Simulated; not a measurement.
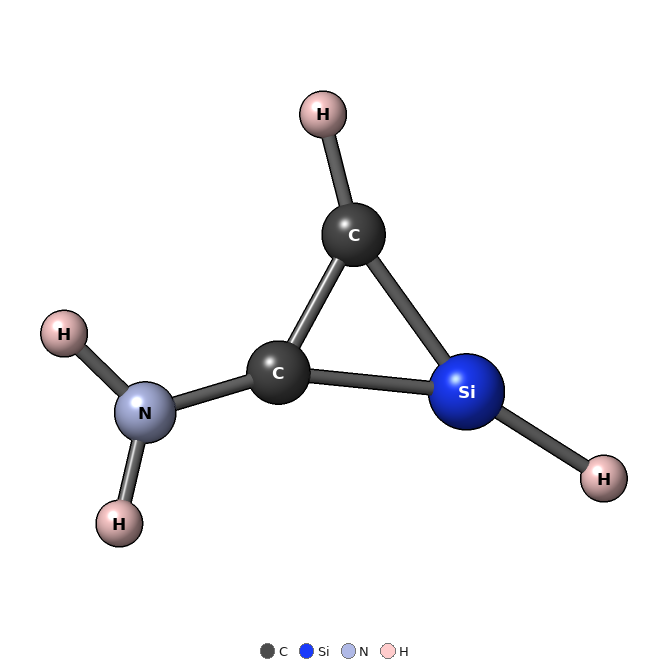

Source: calculation with the program.

Rendered structure (ball-and-stick style). Every bond is drawn as one stick, whatever its order.

Charge +1, singlet.

Identify the structure.

Formula C2H4NSi(+). This geometry has Cs symmetry. All atoms lie on one plane. Coordination, clear cases only: 1 N trigonal planar.

The PBE0-D4/def2-TZVP run behind this (8 atoms in its input) took 38 s (wall time) on 2 threads of Intel Xeon Platinum 8259CL. The host was shared, so the time is rough. The program was a development build.
